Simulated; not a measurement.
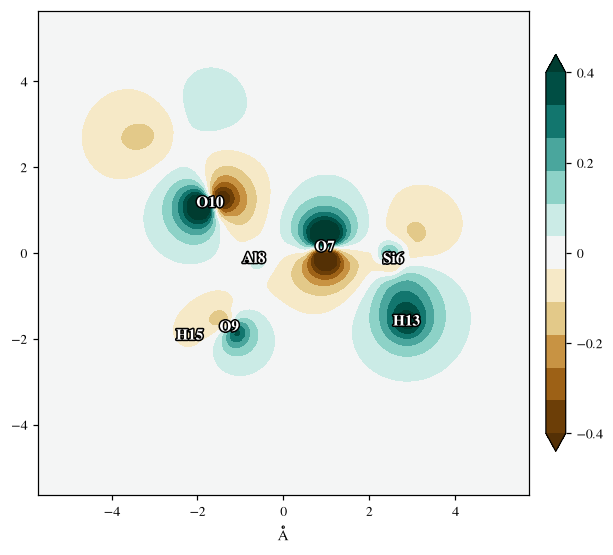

*CH₁₀AlClO₃Si₂. One frontier orbital on the plane of atoms O7, Si6 and H13 (values in Å⁻³ᐟ²; the overall sign is arbitrary).*

Geometry: PBE0-D4/def2-TZVP.

Level of theory: RKS PBE0-D4/def2-TZVPPD.

| atom | x (Å) | y (Å) | z (Å) |
| --- | --- | --- | --- |
| C | -0.5894 | 0.2914 | -2.2237 |
| Cl | -1.9614 | 0.0216 | -1.1069 |
| H | -1.0147 | 0.4697 | -3.2071 |
| H | 0.0263 | -0.6038 | -2.2119 |
| H | -0.0415 | 1.1563 | -1.8606 |
| Si | 0.4778 | 2.7546 | 1.0077 |
| O | 0.1483 | 1.1760 | 0.9201 |
| Al | -0.7244 | -0.2711 | 1.0107 |
| O | -2.0494 | -0.3479 | 2.0652 |
| O | 0.1221 | -1.6801 | 0.5975 |
| Si | 1.2791 | -2.6577 | 0.0427 |
| H | 1.8395 | 2.9731 | 1.5649 |
| H | -0.5069 | 3.4858 | 1.8499 |
| H | 0.4405 | 3.3469 | -0.3636 |
| H | -2.4050 | -1.1786 | 2.3737 |
| H | 1.4201 | -2.5032 | -1.4376 |
| H | 2.5995 | -2.3541 | 0.6586 |
| H | 0.9394 | -4.0788 | 0.3201 |

Which orbital is it: HOMO or LUMO?

The HOMO, at −8.41 eV. By Hirshfeld shares it lies mainly on O7 (about 20 %), O10 (about 20 %), Si6 (about 15 %), H13 (about 10 %), Si11 (about 10 %) and H12 (about 5 %).

The PBE0-D4/def2-TZVPPD run behind this (18 atoms in its input) needed 9.5 s of wall time on one NVIDIA H100 GPU, with 4 threads (processor not recorded). Command: `dft run in.yaml --threads 4 --pin off --events-out ev --progress --plain --max-ram 66560MiB --backend cuda --devices 0, --max-vram 37GiB`. The GPU was shared, so the time is rough. The program was a development build.
